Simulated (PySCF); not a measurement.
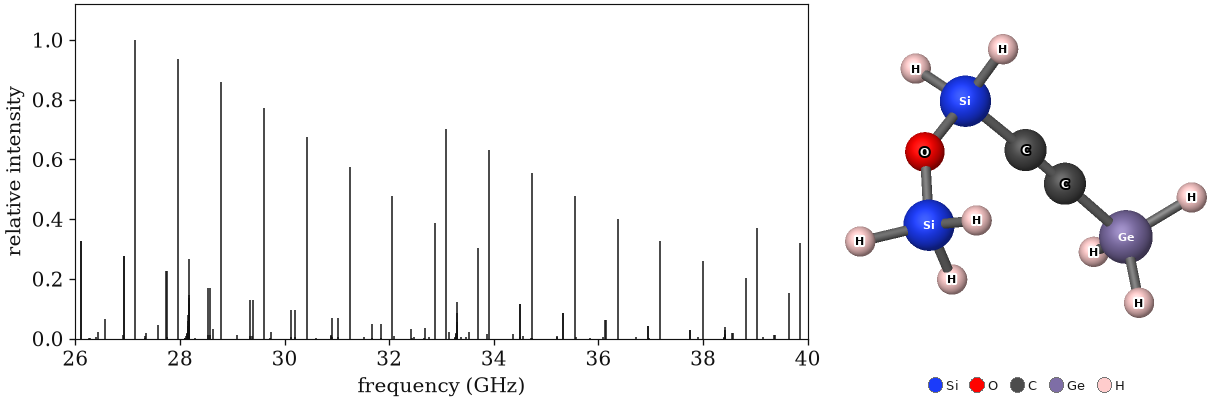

C₂H₈GeOSi₂, SMILES [SiH3]O[SiH2]C#[C][GeH3], singlet. Simulated rotational absorption lines between 26 and 40 GHz at 1.5 K: rigid rotor with the equilibrium constants and dipole of one optimised conformer (PBE0-D3(BJ)/def2-SVP, PySCF 2.14.0), commonest isotopes; no centrifugal distortion, hyperfine structure, internal rotation or nuclear-spin weights; lines within 1 MHz of each other are summed.

Question: What are the rotational constants, and what kind of rotor is it?

Answer: Rotational constants A, B, C = 2.971, 0.4344, 0.3846 GHz; Ray's κ = −0.96, a near-prolate asymmetric top.

Question: Which dipole components drive the lines?

Answer:
|μa|, |μb|, |μc| = 1.11, 0.52, 0.13 D; b-type lines carry 94 % of the intensity in this range.

Known limits of this run: coarse grid, loose stop and no frequency check, small forces are noise and the end may be a saddle.

Run time: the PBE0-D3(BJ)/def2-SVP geometry optimisation behind this (14 atoms in its input) took 95 s of wall time on one thread (processor not recorded).
